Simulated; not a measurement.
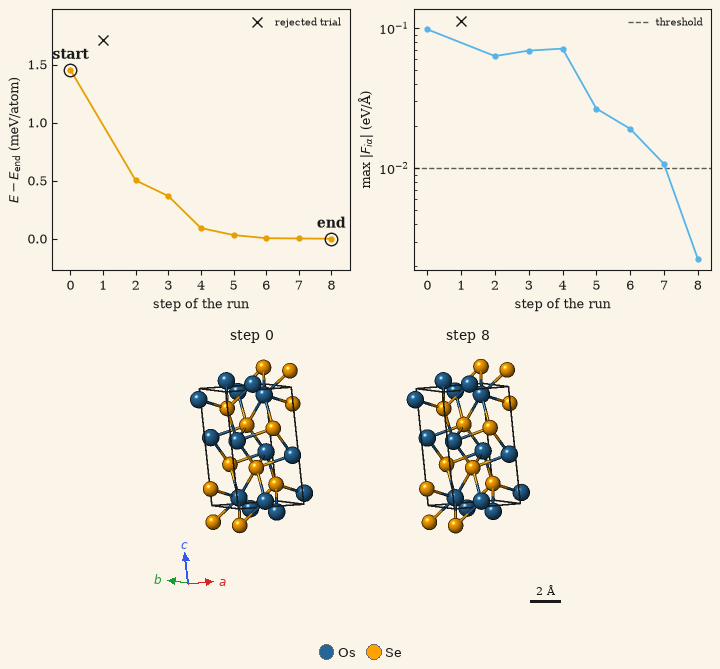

First and last geometry of a relaxation of solid OsSe (built on the rock salt_225 type), with the history of the run. Style: ball-and-stick. Shown: the cell of the calculation, from a free direction.

Case: the structure that the rattled rock salt type (Fm-3m, No. 225) fell into.

Method: DFT PBE, scalar-relativistic, plane waves, PAW.

The input:
```yaml
crystal:
  lattice:
    - [5.5833032513, 0.0, 0.0]
    - [0.0, 2.9920330639, 0.0]
    - [-1.0692916679, 0.0, 8.063803527]
  atoms:
    - { symbol: Os, position: [0.8088755396, 0.75, 0.4333757408] }
    - { symbol: Os, position: [0.1911244604, 0.25, 0.5666242592] }
    - { symbol: Os, position: [0.6764179003, 0.25, 0.9397090475] }
    - { symbol: Os, position: [0.3235820997, 0.75, 0.0602909525] }
    - { symbol: Se, position: [0.9078430274, 0.75, 0.1523271675] }
    - { symbol: Se, position: [0.4394421804, 0.25, 0.3273883072] }
    - { symbol: Se, position: [0.0921569726, 0.25, 0.8476728325] }
    - { symbol: Se, position: [0.5605578196, 0.75, 0.6726116928] }
basis:
  ecutwfc: 420
kpoints:
  mp_grid: { grid: [8, 12, 6] }
hamiltonian:
  xc: pbe
scf:
  occupations: { method: gaussian, width: 0.1 }
output:
  forces: true
  stress: true
  eigenvalues: true
relax:
  adjacent_minimum: "off"
  f_tol: 0.01
  max_steps: 80
  cell: { stress_tol: 0.05 }
```

Run as
```bash
dft run input.yaml --threads 1 --pin off --max-ram 2560MiB --backend cpu --events-out ev --progress --plain --runs-dir out
```

What do the curves and the structures tell?

Answer. The run was cut off at its time limit before the relaxation converged, so the last structure is only a point on the way. The energy falls by 1.5 meV per atom in 7 accepted moves (8 points after the start). Largest force component: 0.098 eV/Å at the start, 0.0023 eV/Å at the end. Pressure: −0.03 GPa at the start and −0.01 GPa at the end. The line search rejected the trial step at point 1 of the run. The largest moves relative to the cell, 0.035 Å, are those of Os1 and Os2. Os2 goes along [−2 0 −3]. By element the largest moves are Os 0.035 Å, Se 0.025 Å. The volume changes by −0.2 %, with a 5.583 → 5.627 Å (+0.8 %), b 2.992 → 2.963 Å (−1.0 %), c 8.134 → 8.123 Å (−0.1 %), β 97.6° → 96.7°. Among the contacts that change: Os1–Se6 2.602 → 2.654 Å, Os1–Os2 2.713 → 2.684 Å, Os1–Se8 2.533 → 2.512 Å, Os3–Se8 2.647 → 2.635 Å. Among the angles between lasting bonds that change: Se8–Os2–Se8 70.2° → 67.8°, Os1–Se6–Os1 70.2° → 67.8°. The space group stays P2_1/m (No. 11).

Run time: the PBE cell relaxation behind this (8 atoms in its input) was stopped at its time limit after 13 min of wall time on one thread of Intel Xeon Platinum 8375C (Ice Lake), with a peak memory of 1.4 GiB. The host was shared, and the program was a development build.
